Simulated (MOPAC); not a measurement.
# C11H14O (isovalerophenone) at PM6-ORG

Aim: the electrostatic solvation energy at fixed shape (COSMO, chloroform) of C11H14O (isovalerophenone) at PM6-ORG, from 2 runs. 

The results are computed with MOPAC 23.2.5.

3 further runs of the same task are left out: 1 that didn't finish, 2 set aside as unsound or not needed.

**1. Starting point**

C11H14O has 26 atoms, charge 0, and is taken as a singlet. As SMILES, `CC(C)CC(=O)c1ccccc1`. Geometry: relaxed at GFN2-xTB. This is one conformer, not always the lowest.

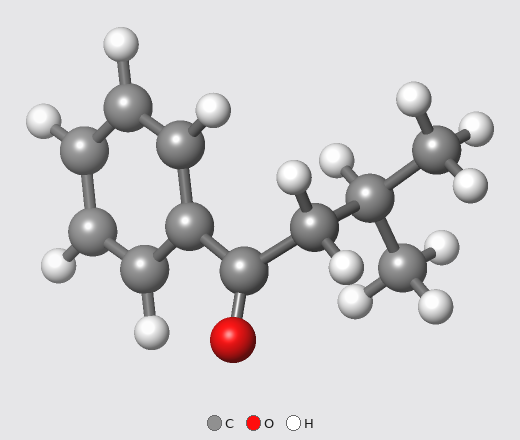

Viewed from a chosen angle; carbon grey, oxygen red, hydrogen white.

**2. Energy and gradient at PM6-ORG**

Contents of mol.xyz:

```xyz
26
C11H14O, PM6-ORG
C     -1.432390     1.221160     1.718610
C      0.023950     0.783660     1.588860
C      0.783780     1.056450     2.884610
C      0.697250     1.524160     0.422550
C      0.040860     1.218550    -0.905150
O     -0.509170     2.079750    -1.555800
C      0.069710    -0.192900    -1.372540
C     -0.924060    -0.596800    -2.264520
C     -0.959700    -1.891870    -2.742430
C      0.007910    -2.800570    -2.345230
C      1.008720    -2.406330    -1.472110
C      1.041270    -1.112870    -0.983730
H     -1.491830     2.290310     1.910430
H     -1.916150     0.696460     2.539450
H     -1.980540     1.008200     0.803680
H      0.047790    -0.292910     1.386560
H      0.787650     2.121690     3.105240
H      1.814830     0.717600     2.808790
H      0.313580     0.536700     3.716230
H      0.630130     2.601280     0.589390
H      1.752860     1.250390     0.372470
H     -1.665140     0.128070    -2.567470
H     -1.738000    -2.193950    -3.427310
H     -0.012930    -3.813400    -2.719790
H      1.769810    -3.111690    -1.171820
H      1.839820    -0.821150    -0.318960
```

Contents of calc.mop:

```
PM6-ORG 1SCF GRADIENTS AUX(PRECISION=6) THREADS=1
C11H14O, PM6-ORG

C    0.000000  1    0.000000  1    0.000000  1     0   0   0
C    1.526161  1    0.000000  1    0.000000  1     1   0   0
C    1.526671  1  110.582392  1    0.000000  1     2   1   0
C    1.536864  1  110.148364  1  238.358849  1     2   1   3
C    1.512294  1  112.255505  1  298.310936  1     4   2   1
O    1.211422  1  121.664459  1  116.574222  1     5   4   2
C    1.487104  1  117.342897  1  297.866314  1     5   4   2
C    1.395114  1  117.510492  1  155.488933  1     7   5   4
C    1.380896  1  120.742145  1  179.923608  1     8   7   5
C    1.385559  1  119.857027  1  359.342801  1     9   8   7
C    1.385418  1  119.902231  1  359.891573  1    10   9   8
C    1.382973  1  120.378014  1    0.604399  1    11  10   9
H    1.087846  1  110.418311  1   61.344673  1     1   2   3
H    1.087710  1  110.504257  1  301.342145  1     1   2   3
H    1.087620  1  110.688326  1  181.202526  1     1   2   3
H    1.095672  1  108.549837  1  119.221862  1     2   1   3
H    1.087855  1  110.418454  1  298.393724  1     3   2   1
H    1.087949  1  110.908266  1  178.203153  1     3   2   1
H    1.087575  1  110.391111  1   58.149658  1     3   2   1
H    1.092029  1  109.413100  1   58.024768  1     4   2   1
H    1.091682  1  109.731080  1  176.701133  1     4   2   1
H    1.080007  1  118.282267  1  359.695402  1     8   7   5
H    1.079844  1  120.030523  1  179.588336  1     9   8   7
H    1.080071  1  120.140125  1  180.284797  1    10   9   8
H    1.080261  1  119.889876  1  180.730372  1    11  10   9
H    1.079214  1  119.192950  1  181.117175  1    12  11  10
```

On the command line:

```console
$ obabel mol.xyz -omopin -xk "PM6-ORG 1SCF GRADIENTS AUX(PRECISION=6) THREADS=1" -O calc.mop
$ mopac calc.mop
```

calc.out:

```text
MOPAC v23.2.5
PM6-ORG CALCULATION RESULTS
[...]
           Empirical Formula: C11 H14 O  =    26 atoms
      MOLECULAR POINT GROUP   :   C1
[...]
     SCF FIELD WAS ACHIEVED
[...]
          FINAL HEAT OF FORMATION =        -34.43617 KCAL/MOL =    -144.08095 KJ/MOL
          COSMO AREA              =        208.43 SQUARE ANGSTROMS
          COSMO VOLUME            =        221.32 CUBIC ANGSTROMS
          GRADIENT NORM           =         64.84186          =       12.71653 PER ATOM
          IONIZATION POTENTIAL    =         10.069262 EV
          HOMO LUMO ENERGIES (EV) =        -10.069 -0.123
          NO. OF FILLED LEVELS    =         32
          MOLECULAR WEIGHT        =        162.2310         POINT GROUP:  C1
[...]
                             CARTESIAN COORDINATES
   1    C        0.000000000     0.000000000     0.000000000
   2    C        1.526161000     0.000000000     0.000000000
   3    C        2.062868242     1.429219955     0.000000000
   4    C        2.055537296    -0.756896516    -1.228340082
   5    C        1.629662429    -2.207974578    -1.234356507
   6    O        0.913234989    -2.656870039    -2.101978458
   7    C        2.101545065    -3.062980923    -0.112853393
   8    C        1.344857843    -4.192926112     0.198581017
   9    C        1.722732705    -5.034239868     1.226333669
  10    C        2.872800851    -4.765032048     1.950656907
  11    C        3.640578215    -3.654451988     1.639991678
  12    C        3.259325955    -2.804327442     0.617959737
  13    H       -0.379518545     0.488889138    -0.894629535
[...]
              NET ATOMIC CHARGES AND DIPOLE CONTRIBUTIONS
  ATOM NO.   TYPE          CHARGE      No. of ELECS.   s-Pop       p-Pop
    1          C          -0.175424        4.1754     0.98221     3.19321
    2          C           0.021324        3.9787     1.00646     2.97221
    3          C          -0.169280        4.1693     0.98158     3.18770
    4          C          -0.237003        4.2370     1.02566     3.21134
    5          C           0.583657        3.4163     1.05125     2.36509
    6          O          -0.542704        6.5427     1.92060     4.62210
    7          C          -0.184164        4.1842     1.05662     3.12754
    8          C           0.014402        3.9856     1.03188     2.95372
    9          C          -0.087953        4.0880     1.02793     3.06002
   10          C          -0.020326        4.0203     1.03046     2.98986
   11          C          -0.088232        4.0882     1.02715     3.06108
   12          C          -0.008119        4.0081     1.02807     2.98005
[...]
 DIPOLE           X         Y         Z       TOTAL
 POINT-CHG.     1.706     0.979     2.863     3.474
 HYBRID         0.039    -0.037    -0.145     0.154
 SUM            1.745     0.942     2.718     3.365
[...]
 * JOB ENDED NORMALLY *
[...]
```

Run time: 0.06 s. Hardware: 1 thread of Arm Neoverse N1, shared host.

**3. Energy and forces at PM6-ORG (COSMO chloroform)**

mol.xyz: that of step 2 with these lines changed.

```diff
@@ -1,3 +1,3 @@
 26
-C11H14O, PM6-ORG
+
 C     -1.432390     1.221160     1.718610
```

calc.mop: that of step 2 with these lines changed.

```diff
@@ -1,3 +1,3 @@
-PM6-ORG 1SCF GRADIENTS AUX(PRECISION=6) THREADS=1
-C11H14O, PM6-ORG
+PM6-ORG EPS=4.71 1SCF SINGLET GRADIENTS AUX(PRECISION=9) THREADS=1
+mol.xyz
```

On the command line:

```console
$ obabel mol.xyz -omopin -xk "PM6-ORG EPS=4.71 1SCF SINGLET GRADIENTS AUX(PRECISION=9) THREADS=1" -O calc.mop
$ mopac calc.mop
```

calc.out, shortened:

```text
MOPAC v23.2.5
PM6-ORG CALCULATION RESULTS
[...]
           Empirical Formula: C11 H14 O  =    26 atoms
      MOLECULAR POINT GROUP   :   C1
[...]
     SCF FIELD WAS ACHIEVED
[...]
          FINAL HEAT OF FORMATION =        -38.53960 KCAL/MOL =    -161.24970 KJ/MOL
          VAN DER WAALS AREA      =        208.43 SQUARE ANGSTROMS
          DIELECTRIC ENERGY       =         -0.20995 EV
          COSMO AREA              =        208.43 SQUARE ANGSTROMS
          COSMO VOLUME            =        221.32 CUBIC ANGSTROMS
          GRADIENT NORM           =         65.77226          =       12.89900 PER ATOM
          IONIZATION POTENTIAL    =         10.073876 EV
          HOMO LUMO ENERGIES (EV) =        -10.074 -0.228
          NO. OF FILLED LEVELS    =         32
          MOLECULAR WEIGHT        =        162.2310         POINT GROUP:  C1
[...]
                             CARTESIAN COORDINATES
   1    C        0.000000000     0.000000000     0.000000000
   2    C        1.526161000     0.000000000     0.000000000
   3    C        2.062868242     1.429219955     0.000000000
[...]
              NET ATOMIC CHARGES AND DIPOLE CONTRIBUTIONS
  ATOM NO.   TYPE          CHARGE      No. of ELECS.   s-Pop       p-Pop
    1          C          -0.179025        4.1790     0.98275     3.19627
    2          C           0.022868        3.9771     1.00648     2.97065
    3          C          -0.170139        4.1701     0.98153     3.18861
    4          C          -0.244130        4.2441     1.02669     3.21744
    5          C           0.632533        3.3675     1.05115     2.31632
    6          O          -0.625310        6.6253     1.91926     4.70605
    7          C          -0.200053        4.2001     1.05501     3.14504
    8          C           0.016316        3.9837     1.03139     2.95229
    9          C          -0.090889        4.0909     1.02860     3.06229
   10          C          -0.012980        4.0130     1.03224     2.98074
   11          C          -0.090886        4.0909     1.02849     3.06240
   12          C           0.003364        3.9966     1.02918     2.96745
[...]
 DIPOLE           X         Y         Z       TOTAL
 POINT-CHG.     2.354     1.180     3.633     4.487
 HYBRID        -0.039    -0.073    -0.225     0.240
 SUM            2.315     1.107     3.408     4.267
[...]
 * JOB ENDED NORMALLY *
[...]
```

Run time: 0.08 s. Hardware: 1 thread of Arm Neoverse N1, shared host.

**4. Outcome**

At PM6-ORG:

```
                                        quantity           value
                        gas phase: dipole moment          3.36 D
                          gas phase: HOMO energy       -10.07 eV
                          gas phase: LUMO energy        -0.12 eV
                        gas phase: HOMO–LUMO gap         9.95 eV
                    gas phase: heat of formation  -34.4 kcal/mol
                COSMO, chloroform: dipole moment          4.27 D
                  COSMO, chloroform: HOMO energy       -10.07 eV
                  COSMO, chloroform: LUMO energy        -0.23 eV
                COSMO, chloroform: HOMO–LUMO gap         9.85 eV
            COSMO, chloroform: heat of formation  -38.5 kcal/mol
energy change from gas to solvent at fixed shape       -0.178 eV
```

The solvent model (COSMO, chloroform) lowers the energy by 0.18 eV (−17.2 kJ/mol) at the same shape. It holds the electrostatic part alone, without cavity or dispersion terms.
